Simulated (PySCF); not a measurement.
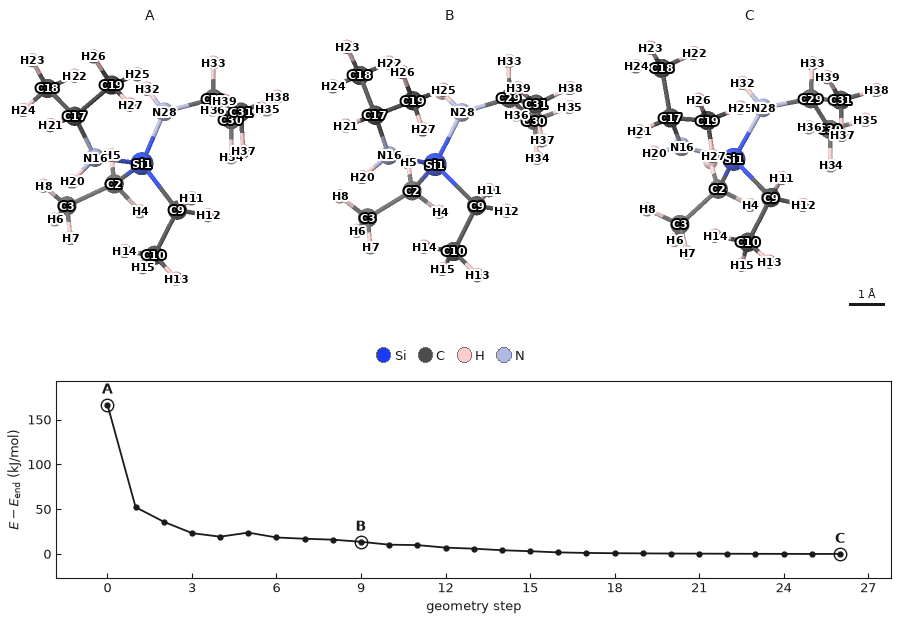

Frames of a relaxation of C₁₀H₂₆N₂Si, marked on the history of the run. A ball-and-stick model, seen at a tilt.

The start comes from GFN2-xTB. Its atoms were then displaced at random by about 0.03 Å.

Level of theory: PBE0-D3(BJ)/def2-SVP geometry optimisation, gas phase (PySCF 2.14.0, density-fitted response routines). 

### What happens along the run?

Over 26 geometry steps the energy falls by 166.7 kJ/mol. H20 moves most after the best rigid fit: 1.61 Å. Largest moves by element: H 1.61 Å, C 1.11 Å, N 0.84 Å, Si 0.31 Å. Some distances before and after: Si1–N16 1.856 → 1.738 Å, C3–H8 1.000 → 1.102 Å, Si1–N28 1.666 → 1.750 Å, C2–H4 1.186 → 1.105 Å. Bond angles that change, for instance: C9–Si1–N28 120.2° → 108.6°, C9–Si1–N16 103.7° → 113.2°, Si1–N28–H32 119.6° → 112.1°. Among other motions, groups turn about Si1–N16 by about 55°, Si1–N28 by about 25°, Si1–C2 by about 20°. From step 0 to 9: H27 moves most (0.79 Å), energy −153.2 kJ/mol. From step 9 to 26: H20 moves most (1.11 Å), energy −13.6 kJ/mol.

```csv
step,"E − E(0), kJ/mol"
0,0.00
1,-114.52
2,-130.81
3,-143.45
4,-147.45
5,-142.90
6,-148.34
7,-149.74
8,-150.79
9,-153.16
10,-156.38
11,-156.83
12,-159.66
13,-160.83
14,-162.57
15,-163.66
16,-164.99
17,-165.59
18,-165.90
19,-166.10
20,-166.27
21,-166.38
22,-166.49
23,-166.58
24,-166.65
25,-166.70
26,-166.72
```

The PBE0-D3(BJ)/def2-SVP geometry optimisation behind this (39 atoms in its input) took 15 min of wall time on 2 threads of Intel Xeon 6975P-C, with a peak memory of 3 GiB. The host was shared with other jobs, which can slow a run.
